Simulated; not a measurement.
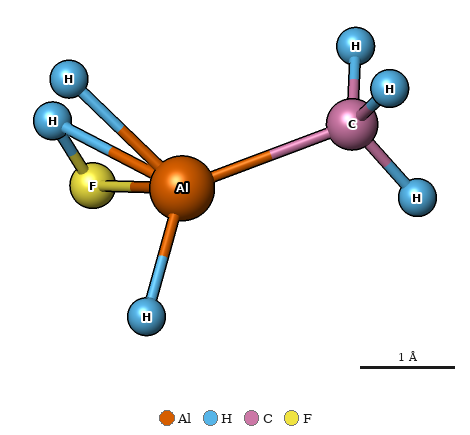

*The input geometry (ball-and-stick view, seen at a tilt). Sticks mark near contacts.*

**Molecular dynamics, with input and output: CH6AlF (part 1 of 5)**

- system: CH6AlF
- method: RKS B3LYP-D4/def2-SVP

It belongs to a series of runs on one base structure; here: dynamics from the highest image of the converged band.

Input:
```yaml
crystal:
  periodic: [false, false, false]
  atoms:
    - { symbol: Al, position_ang: [0.018291, 0.143676, -0.011292] }
    - { symbol: H, position_ang: [0.09921, -0.107278, 1.646863] }
    - { symbol: C, position_ang: [1.711101, -0.02011, -0.970732] }
    - { symbol: H, position_ang: [1.970221, -1.083169, -1.122886] }
    - { symbol: H, position_ang: [1.670824, 0.444057, -1.971035] }
    - { symbol: H, position_ang: [2.547509, 0.440304, -0.418221] }
    - { symbol: H, position_ang: [-1.414696, -0.101779, -0.632163] }
    - { symbol: F, position_ang: [-0.048927, 1.948889, 0.89571] }
    - { symbol: H, position_ang: [0.019168, 1.23351, 1.609955] }
basis:
  gaussian: { orbitals: def2-SVP }
hamiltonian:
  xc: b3lyp
  dispersion: d4
md:
  timestep: 0.5
  n_steps: 200
  ensemble: nve
  temperature: 100.0
  initial_velocities: maxwell_boltzmann
  seed: 6488
```

Launch command:
```bash
dft run input.yaml --threads 1 --pin off --max-ram 2048MiB --backend cpu --events-out ev --progress --plain --runs-dir out
```

Log:
```
Engine: dft, x86_64-unknown-linux-gnu
Functional definition: B3LYP
  parameter a0 = 0.2
  parameter ax = 0.72
  parameter ac = 0.81
  exchange = (1 - a0 - ax)*slater_x + ax*b88_x + a0*exact_x
  correlation = (1 - ac)*vwn_rpa_c + ac*lyp_c
802 factors; integrals over basis functions are off by at most 4.0e-4 eV
mean field evaluation 1: about -10438.0017 eV, gradient 5.2e1 eV
mean field evaluation 2: about -10433.5657 eV, gradient 6.5e1 eV
mean field evaluation 4: about -10444.3249 eV, gradient 2.9e0 eV
mean field evaluation 8: about -10444.3461 eV, gradient 3.9e-2 eV
mean field -10444.34607102 eV, -383.8226386779 hartree, gradient 4.2e-5 eV, S^2 0.000000; 0 other end points of the search recorded, 0 dependent functions left out
the calculation of the forces begins
reference -10444.34630792 eV, -383.8226473840 hartree; 17, 17 occupied and 59, 59 virtual orbitals, 802 factors
md step     0: t =     0.00 fs  T =   100.0 K  F+E_penalty+E_count = -10444.52713575 eV  E_kin = 0.090482 eV  conserved = -10444.43665375 eV  (22 SCF iters)
these checks for a lower state are left out or cut short: starts, cluster_reference, orbital_swaps, neighbouring_geometries, increment
802 factors; integrals over basis functions are off by at most 4.1e-4 eV
mean field evaluation 16: about -10444.3362 eV, gradient 7.1e-4 eV
mean field -10444.34250545 eV, -383.8225076455 hartree, gradient 3.8e-5 eV, S^2 0.000000; 0 other end points of the search recorded, 0 dependent functions left out
the calculation of the forces begins
reference -10444.34274201 eV, -383.8225163389 hartree; 17, 17 occupied and 59, 59 virtual orbitals, 802 factors
md step     1: t =     0.50 fs  T =    96.2 K  F+E_penalty+E_count = -10444.52361340 eV  E_kin = 0.087021 eV  conserved = -10444.43659242 eV  (25 SCF iters)
[... from here on the SCF iterations and repeated set-up lines of each step are left out, up to the last step ...]
md step     2: t =     1.00 fs  T =    86.0 K  F+E_penalty+E_count = -10444.51428557 eV  E_kin = 0.077840 eV  conserved = -10444.43644518 eV  (25 SCF iters)
md step     3: t =     1.50 fs  T =    72.0 K  F+E_penalty+E_count = -10444.50144215 eV  E_kin = 0.065186 eV  conserved = -10444.43625660 eV  (25 SCF iters)
md step     4: t =     2.00 fs  T =    57.4 K  F+E_penalty+E_count = -10444.48804541 eV  E_kin = 0.051970 eV  conserved = -10444.43607525 eV  (21 SCF iters)
md step     5: t =     2.50 fs  T =    45.3 K  F+E_penalty+E_count = -10444.47695922 eV  E_kin = 0.041016 eV  conserved = -10444.43594281 eV  (21 SCF iters)
md step     6: t =     3.00 fs  T =    38.0 K  F+E_penalty+E_count = -10444.47028158 eV  E_kin = 0.034395 eV  conserved = -10444.43588704 eV  (21 SCF iters)
md step     7: t =     3.50 fs  T =    36.4 K  F+E_penalty+E_count = -10444.46889676 eV  E_kin = 0.032978 eV  conserved = -10444.43591837 eV  (21 SCF iters)
md step     8: t =     4.00 fs  T =    40.1 K  F+E_penalty+E_count = -10444.47230960 eV  E_kin = 0.036281 eV  conserved = -10444.43602824 eV  (21 SCF iters)
md step     9: t =     4.50 fs  T =    47.1 K  F+E_penalty+E_count = -10444.47878926 eV  E_kin = 0.042600 eV  conserved = -10444.43618933 eV  (22 SCF iters)
md step    10: t =     5.00 fs  T =    54.7 K  F+E_penalty+E_count = -10444.48581457 eV  E_kin = 0.049456 eV  conserved = -10444.43635864 eV  (25 SCF iters)
md step    11: t =     5.50 fs  T =    60.0 K  F+E_penalty+E_count = -10444.49076321 eV  E_kin = 0.054278 eV  conserved = -10444.43648536 eV  (25 SCF iters)
md step    12: t =     6.00 fs  T =    61.0 K  F+E_penalty+E_count = -10444.49171159 eV  E_kin = 0.055187 eV  conserved = -10444.43652440 eV  (25 SCF iters)
md step    13: t =     6.50 fs  T =    57.1 K  F+E_penalty+E_count = -10444.48812738 eV  E_kin = 0.051674 eV  conserved = -10444.43645379 eV  (25 SCF iters)
md step    14: t =     7.00 fs  T =    49.6 K  F+E_penalty+E_count = -10444.48118698 eV  E_kin = 0.044898 eV  conserved = -10444.43628946 eV  (25 SCF iters)
md step    15: t =     7.50 fs  T =    41.4 K  F+E_penalty+E_count = -10444.47350200 eV  E_kin = 0.037415 eV  conserved = -10444.43608744 eV  (22 SCF iters)
md step    16: t =     8.00 fs  T =    35.7 K  F+E_penalty+E_count = -10444.46823590 eV  E_kin = 0.032309 eV  conserved = -10444.43592675 eV  (22 SCF iters)
md step    17: t =     8.50 fs  T =    35.4 K  F+E_penalty+E_count = -10444.46788407 eV  E_kin = 0.032008 eV  conserved = -10444.43587600 eV  (20 SCF iters)
md step    18: t =     9.00 fs  T =    41.2 K  F+E_penalty+E_count = -10444.47322456 eV  E_kin = 0.037264 eV  conserved = -10444.43596056 eV  (20 SCF iters)
md step    19: t =     9.50 fs  T =    51.7 K  F+E_penalty+E_count = -10444.48293349 eV  E_kin = 0.046784 eV  conserved = -10444.43614936 eV  (23 SCF iters)
md step    20: t =    10.00 fs  T =    63.8 K  F+E_penalty+E_count = -10444.49405986 eV  E_kin = 0.057690 eV  conserved = -10444.43637029 eV  (21 SCF iters)
md step    21: t =    10.50 fs  T =    73.6 K  F+E_penalty+E_count = -10444.50313051 eV  E_kin = 0.066587 eV  conserved = -10444.43654388 eV  (24 SCF iters)
md step    22: t =    11.00 fs  T =    78.2 K  F+E_penalty+E_count = -10444.50737878 eV  E_kin = 0.070763 eV  conserved = -10444.43661568 eV  (25 SCF iters)
md step    23: t =    11.50 fs  T =    76.3 K  F+E_penalty+E_count = -10444.50560477 eV  E_kin = 0.069033 eV  conserved = -10444.43657180 eV  (25 SCF iters)
md step    24: t =    12.00 fs  T =    68.5 K  F+E_penalty+E_count = -10444.49841828 eV  E_kin = 0.061983 eV  conserved = -10444.43643531 eV  (24 SCF iters)
md step    25: t =    12.50 fs  T =    57.1 K  F+E_penalty+E_count = -10444.48790137 eV  E_kin = 0.051650 eV  conserved = -10444.43625167 eV  (25 SCF iters)
md step    26: t =    13.00 fs  T =    45.1 K  F+E_penalty+E_count = -10444.47690772 eV  E_kin = 0.040836 eV  conserved = -10444.43607174 eV  (21 SCF iters)
md step    27: t =    13.50 fs  T =    35.7 K  F+E_penalty+E_count = -10444.46825906 eV  E_kin = 0.032320 eV  conserved = -10444.43593921 eV  (21 SCF iters)
md step    28: t =    14.00 fs  T =    31.1 K  F+E_penalty+E_count = -10444.46404551 eV  E_kin = 0.028163 eV  conserved = -10444.43588285 eV  (20 SCF iters)
md step    29: t =    14.50 fs  T =    32.3 K  F+E_penalty+E_count = -10444.46515831 eV  E_kin = 0.029245 eV  conserved = -10444.43591336 eV  (20 SCF iters)
md step    30: t =    15.00 fs  T =    38.8 K  F+E_penalty+E_count = -10444.47111511 eV  E_kin = 0.035093 eV  conserved = -10444.43602249 eV  (20 SCF iters)
md step    31: t =    15.50 fs  T =    48.6 K  F+E_penalty+E_count = -10444.48019370 eV  E_kin = 0.044010 eV  conserved = -10444.43618407 eV  (21 SCF iters)
md step    32: t =    16.00 fs  T =    59.1 K  F+E_penalty+E_count = -10444.48985628 eV  E_kin = 0.053499 eV  conserved = -10444.43635719 eV  (21 SCF iters)
md step    33: t =    16.50 fs  T =    67.3 K  F+E_penalty+E_count = -10444.49740503 eV  E_kin = 0.060912 eV  conserved = -10444.43649349 eV  (25 SCF iters)
md step    34: t =    17.00 fs  T =    71.0 K  F+E_penalty+E_count = -10444.50074716 eV  E_kin = 0.064198 eV  conserved = -10444.43654907 eV  (25 SCF iters)
md step    35: t =    17.50 fs  T =    69.2 K  F+E_penalty+E_count = -10444.49907445 eV  E_kin = 0.062574 eV  conserved = -10444.43650012 eV  (25 SCF iters)
md step    36: t =    18.00 fs  T =    62.8 K  F+E_penalty+E_count = -10444.49321494 eV  E_kin = 0.056858 eV  conserved = -10444.43635694 eV  (24 SCF iters)
md step    37: t =    18.50 fs  T =    54.5 K  F+E_penalty+E_count = -10444.48545189 eV  E_kin = 0.049285 eV  conserved = -10444.43616698 eV  (25 SCF iters)
md step    38: t =    19.00 fs  T =    47.3 K  F+E_penalty+E_count = -10444.47877295 eV  E_kin = 0.042772 eV  conserved = -10444.43600118 eV  (21 SCF iters)
md step    39: t =    19.50 fs  T =    44.0 K  F+E_penalty+E_count = -10444.47577085 eV  E_kin = 0.039846 eV  conserved = -10444.43592529 eV  (22 SCF iters)
md step    40: t =    20.00 fs  T =    46.0 K  F+E_penalty+E_count = -10444.47763458 eV  E_kin = 0.041665 eV  conserved = -10444.43596960 eV  (24 SCF iters)
md step    41: t =    20.50 fs  T =    52.6 K  F+E_penalty+E_count = -10444.48368494 eV  E_kin = 0.047570 eV  conserved = -10444.43611498 eV  (21 SCF iters)
md step    42: t =    21.00 fs  T =    61.2 K  F+E_penalty+E_count = -10444.49166434 eV  E_kin = 0.055361 eV  conserved = -10444.43630318 eV  (21 SCF iters)
md step    43: t =    21.50 fs  T =    68.7 K  F+E_penalty+E_count = -10444.49862819 eV  E_kin = 0.062164 eV  conserved = -10444.43646432 eV  (24 SCF iters)
md step    44: t =    22.00 fs  T =    72.4 K  F+E_penalty+E_count = -10444.50202553 eV  E_kin = 0.065480 eV  conserved = -10444.43654539 eV  (25 SCF iters)
md step    45: t =    22.50 fs  T =    70.7 K  F+E_penalty+E_count = -10444.50053503 eV  E_kin = 0.064009 eV  conserved = -10444.43652596 eV  (24 SCF iters)
md step    46: t =    23.00 fs  T =    64.1 K  F+E_penalty+E_count = -10444.49440241 eV  E_kin = 0.057984 eV  conserved = -10444.43641887 eV  (24 SCF iters)
md step    47: t =    23.50 fs  T =    54.2 K  F+E_penalty+E_count = -10444.48525860 eV  E_kin = 0.048998 eV  conserved = -10444.43626011 eV  (24 SCF iters)
md step    48: t =    24.00 fs  T =    43.6 K  F+E_penalty+E_count = -10444.47556685 eV  E_kin = 0.039472 eV  conserved = -10444.43609491 eV  (25 SCF iters)
md step    49: t =    24.50 fs  T =    35.3 K  F+E_penalty+E_count = -10444.46791154 eV  E_kin = 0.031946 eV  conserved = -10444.43596567 eV  (21 SCF iters)
md step    50: t =    25.00 fs  T =    31.4 K  F+E_penalty+E_count = -10444.46432261 eV  E_kin = 0.028419 eV  conserved = -10444.43590344 eV  (21 SCF iters)
md step    51: t =    25.50 fs  T =    33.0 K  F+E_penalty+E_count = -10444.46577625 eV  E_kin = 0.029853 eV  conserved = -10444.43592306 eV  (20 SCF iters)
md step    52: t =    26.00 fs  T =    39.7 K  F+E_penalty+E_count = -10444.47195666 eV  E_kin = 0.035936 eV  conserved = -10444.43602077 eV  (21 SCF iters)
md step    53: t =    26.50 fs  T =    49.9 K  F+E_penalty+E_count = -10444.48131778 eV  E_kin = 0.045143 eV  conserved = -10444.43617432 eV  (22 SCF iters)
md step    54: t =    27.00 fs  T =    60.9 K  F+E_penalty+E_count = -10444.49144299 eV  E_kin = 0.055097 eV  conserved = -10444.43634574 eV  (21 SCF iters)
md step    55: t =    27.50 fs  T =    69.8 K  F+E_penalty+E_count = -10444.49965304 eV  E_kin = 0.063165 eV  conserved = -10444.43648805 eV  (22 SCF iters)
md step    56: t =    28.00 fs  T =    74.3 K  F+E_penalty+E_count = -10444.50374752 eV  E_kin = 0.067191 eV  conserved = -10444.43655692 eV  (24 SCF iters)
md step    57: t =    28.50 fs  T =    73.1 K  F+E_penalty+E_count = -10444.50269186 eV  E_kin = 0.066166 eV  conserved = -10444.43652609 eV  (24 SCF iters)
md step    58: t =    29.00 fs  T =    67.0 K  F+E_penalty+E_count = -10444.49701157 eV  E_kin = 0.060611 eV  conserved = -10444.43640083 eV  (25 SCF iters)
md step    59: t =    29.50 fs  T =    58.0 K  F+E_penalty+E_count = -10444.48868884 eV  E_kin = 0.052466 eV  conserved = -10444.43622281 eV  (21 SCF iters)
md step    60: t =    30.00 fs  T =    49.1 K  F+E_penalty+E_count = -10444.48050489 eV  E_kin = 0.044447 eV  conserved = -10444.43605794 eV  (21 SCF iters)
md step    61: t =    30.50 fs  T =    43.2 K  F+E_penalty+E_count = -10444.47502119 eV  E_kin = 0.039052 eV  conserved = -10444.43596941 eV  (22 SCF iters)
md step    62: t =    31.00 fs  T =    41.6 K  F+E_penalty+E_count = -10444.47360969 eV  E_kin = 0.037621 eV  conserved = -10444.43598893 eV  (24 SCF iters)
md step    63: t =    31.50 fs  T =    44.1 K  F+E_penalty+E_count = -10444.47596957 eV  E_kin = 0.039868 eV  conserved = -10444.43610155 eV  (21 SCF iters)
md step    64: t =    32.00 fs  T =    48.7 K  F+E_penalty+E_count = -10444.48035005 eV  E_kin = 0.044095 eV  conserved = -10444.43625520 eV  (21 SCF iters)
md step    65: t =    32.50 fs  T =    53.0 K  F+E_penalty+E_count = -10444.48434283 eV  E_kin = 0.047956 eV  conserved = -10444.43638700 eV  (22 SCF iters)
md step    66: t =    33.00 fs  T =    54.6 K  F+E_penalty+E_count = -10444.48585177 eV  E_kin = 0.049401 eV  conserved = -10444.43645030 eV  (22 SCF iters)
md step    67: t =    33.50 fs  T =    52.4 K  F+E_penalty+E_count = -10444.48382782 eV  E_kin = 0.047399 eV  conserved = -10444.43642907 eV  (21 SCF iters)
md step    68: t =    34.00 fs  T =    46.6 K  F+E_penalty+E_count = -10444.47853968 eV  E_kin = 0.042203 eV  conserved = -10444.43633682 eV  (21 SCF iters)
md step    69: t =    34.50 fs  T =    38.9 K  F+E_penalty+E_count = -10444.47138341 eV  E_kin = 0.035178 eV  conserved = -10444.43620570 eV  (21 SCF iters)
md step    70: t =    35.00 fs  T =    31.3 K  F+E_penalty+E_count = -10444.46438817 eV  E_kin = 0.028314 eV  conserved = -10444.43607390 eV  (21 SCF iters)
md step    71: t =    35.50 fs  T =    26.1 K  F+E_penalty+E_count = -10444.45961499 eV  E_kin = 0.023639 eV  conserved = -10444.43597550 eV  (21 SCF iters)
md step    72: t =    36.00 fs  T =    25.1 K  F+E_penalty+E_count = -10444.45861039 eV  E_kin = 0.022676 eV  conserved = -10444.43593445 eV  (21 SCF iters)
md step    73: t =    36.50 fs  T =    28.8 K  F+E_penalty+E_count = -10444.46201878 eV  E_kin = 0.026057 eV  conserved = -10444.43596141 eV  (21 SCF iters)
md step    74: t =    37.00 fs  T =    36.9 K  F+E_penalty+E_count = -10444.46941011 eV  E_kin = 0.033358 eV  conserved = -10444.43605225 eV  (21 SCF iters)
md step    75: t =    37.50 fs  T =    47.7 K  F+E_penalty+E_count = -10444.47934893 eV  E_kin = 0.043161 eV  conserved = -10444.43618788 eV  (22 SCF iters)
md step    76: t =    38.00 fs  T =    59.0 K  F+E_penalty+E_count = -10444.48970544 eV  E_kin = 0.053369 eV  conserved = -10444.43633606 eV  (22 SCF iters)
md step    77: t =    38.50 fs  T =    68.2 K  F+E_penalty+E_count = -10444.49817365 eV  E_kin = 0.061717 eV  conserved = -10444.43645671 eV  (21 SCF iters)
md step    78: t =    39.00 fs  T =    73.4 K  F+E_penalty+E_count = -10444.50290498 eV  E_kin = 0.066393 eV  conserved = -10444.43651179 eV  (21 SCF iters)
md step    79: t =    39.50 fs  T =    73.6 K  F+E_penalty+E_count = -10444.50309611 eV  E_kin = 0.066617 eV  conserved = -10444.43647916 eV  (24 SCF iters)
md step    80: t =    40.00 fs  T =    69.6 K  F+E_penalty+E_count = -10444.49931815 eV  E_kin = 0.062953 eV  conserved = -10444.43636524 eV  (25 SCF iters)
md step    81: t =    40.50 fs  T =    63.2 K  F+E_penalty+E_count = -10444.49339663 eV  E_kin = 0.057187 eV  conserved = -10444.43620943 eV  (24 SCF iters)
md step    82: t =    41.00 fs  T =    57.2 K  F+E_penalty+E_count = -10444.48778878 eV  E_kin = 0.051716 eV  conserved = -10444.43607292 eV  (25 SCF iters)
md step    83: t =    41.50 fs  T =    53.7 K  F+E_penalty+E_count = -10444.48463867 eV  E_kin = 0.048626 eV  conserved = -10444.43601296 eV  (25 SCF iters)
md step    84: t =    42.00 fs  T =    54.0 K  F+E_penalty+E_count = -10444.48490312 eV  E_kin = 0.048849 eV  conserved = -10444.43605446 eV  (24 SCF iters)
md step    85: t =    42.50 fs  T =    57.2 K  F+E_penalty+E_count = -10444.48797242 eV  E_kin = 0.051796 eV  conserved = -10444.43617661 eV  (24 SCF iters)
md step    86: t =    43.00 fs  T =    61.5 K  F+E_penalty+E_count = -10444.49198539 eV  E_kin = 0.055662 eV  conserved = -10444.43632333 eV  (25 SCF iters)
md step    87: t =    43.50 fs  T =    64.4 K  F+E_penalty+E_count = -10444.49467781 eV  E_kin = 0.058245 eV  conserved = -10444.43643249 eV  (24 SCF iters)
md step    88: t =    44.00 fs  T =    64.0 K  F+E_penalty+E_count = -10444.49433446 eV  E_kin = 0.057870 eV  conserved = -10444.43646430 eV  (24 SCF iters)
md step    89: t =    44.50 fs  T =    59.7 K  F+E_penalty+E_count = -10444.49041405 eV  E_kin = 0.054000 eV  conserved = -10444.43641413 eV  (25 SCF iters)
md step    90: t =    45.00 fs  T =    52.3 K  F+E_penalty+E_count = -10444.48364505 eV  E_kin = 0.047339 eV  conserved = -10444.43630641 eV  (21 SCF iters)
md step    91: t =    45.50 fs  T =    43.6 K  F+E_penalty+E_count = -10444.47567039 eV  E_kin = 0.039492 eV  conserved = -10444.43617825 eV  (21 SCF iters)
md step    92: t =    46.00 fs  T =    35.8 K  F+E_penalty+E_count = -10444.46847857 eV  E_kin = 0.032414 eV  conserved = -10444.43606463 eV  (21 SCF iters)
md step    93: t =    46.50 fs  T =    30.8 K  F+E_penalty+E_count = -10444.46384953 eV  E_kin = 0.027859 eV  conserved = -10444.43599089 eV  (21 SCF iters)
md step    94: t =    47.00 fs  T =    29.8 K  F+E_penalty+E_count = -10444.46294174 eV  E_kin = 0.026970 eV  conserved = -10444.43597152 eV  (22 SCF iters)
md step    95: t =    47.50 fs  T =    33.2 K  F+E_penalty+E_count = -10444.46605060 eV  E_kin = 0.030040 eV  conserved = -10444.43601098 eV  (21 SCF iters)
md step    96: t =    48.00 fs  T =    40.3 K  F+E_penalty+E_count = -10444.47253292 eV  E_kin = 0.036429 eV  conserved = -10444.43610394 eV  (22 SCF iters)
md step    97: t =    48.50 fs  T =    49.4 K  F+E_penalty+E_count = -10444.48090007 eV  E_kin = 0.044666 eV  conserved = -10444.43623360 eV  (21 SCF iters)
md step    98: t =    49.00 fs  T =    58.3 K  F+E_penalty+E_count = -10444.48909762 eV  E_kin = 0.052726 eV  conserved = -10444.43637137 eV  (21 SCF iters)
md step    99: t =    49.50 fs  T =    64.6 K  F+E_penalty+E_count = -10444.49496928 eV  E_kin = 0.058489 eV  conserved = -10444.43648008 eV  (25 SCF iters)
md step   100: t =    50.00 fs  T =    66.7 K  F+E_penalty+E_count = -10444.49684539 eV  E_kin = 0.060322 eV  conserved = -10444.43652294 eV  (23 SCF iters)
md step   101: t =    50.50 fs  T =    63.7 K  F+E_penalty+E_count = -10444.49411079 eV  E_kin = 0.057634 eV  conserved = -10444.43647713 eV  (21 SCF iters)
md step   102: t =    51.00 fs  T =    56.6 K  F+E_penalty+E_count = -10444.48753980 eV  E_kin = 0.051192 eV  conserved = -10444.43634782 eV  (21 SCF iters)
md step   103: t =    51.50 fs  T =    47.5 K  F+E_penalty+E_count = -10444.47919228 eV  E_kin = 0.043018 eV  conserved = -10444.43617397 eV  (21 SCF iters)
md step   104: t =    52.00 fs  T =    39.5 K  F+E_penalty+E_count = -10444.47179418 eV  E_kin = 0.035776 eV  conserved = -10444.43601855 eV  (21 SCF iters)
md step   105: t =    52.50 fs  T =    35.2 K  F+E_penalty+E_count = -10444.46776297 eV  E_kin = 0.031820 eV  conserved = -10444.43594312 eV  (21 SCF iters)
md step   106: t =    53.00 fs  T =    35.7 K  F+E_penalty+E_count = -10444.46826758 eV  E_kin = 0.032289 eV  conserved = -10444.43597815 eV  (24 SCF iters)
md step   107: t =    53.50 fs  T =    40.5 K  F+E_penalty+E_count = -10444.47276686 eV  E_kin = 0.036660 eV  conserved = -10444.43610685 eV  (21 SCF iters)
md step   108: t =    54.00 fs  T =    47.5 K  F+E_penalty+E_count = -10444.47926603 eV  E_kin = 0.042993 eV  conserved = -10444.43627345 eV  (21 SCF iters)
md step   109: t =    54.50 fs  T =    53.9 K  F+E_penalty+E_count = -10444.48516662 eV  E_kin = 0.048756 eV  conserved = -10444.43641088 eV  (25 SCF iters)
md step   110: t =    55.00 fs  T =    57.3 K  F+E_penalty+E_count = -10444.48829625 eV  E_kin = 0.051825 eV  conserved = -10444.43647092 eV  (25 SCF iters)
md step   111: t =    55.50 fs  T =    56.6 K  F+E_penalty+E_count = -10444.48766360 eV  E_kin = 0.051223 eV  conserved = -10444.43644047 eV  (25 SCF iters)
md step   112: t =    56.00 fs  T =    52.3 K  F+E_penalty+E_count = -10444.48368289 eV  E_kin = 0.047343 eV  conserved = -10444.43633950 eV  (21 SCF iters)
md step   113: t =    56.50 fs  T =    46.1 K  F+E_penalty+E_count = -10444.47788542 eV  E_kin = 0.041679 eV  conserved = -10444.43620669 eV  (20 SCF iters)
```

The B3LYP-D4/def2-SVP dynamics run behind this (9 atoms in its input) took 4 min on one thread of Intel Xeon 6975P-C (Granite Rapids), with a peak memory of 0.15 GiB. The host was shared, so the time is rough. The program was a development build.
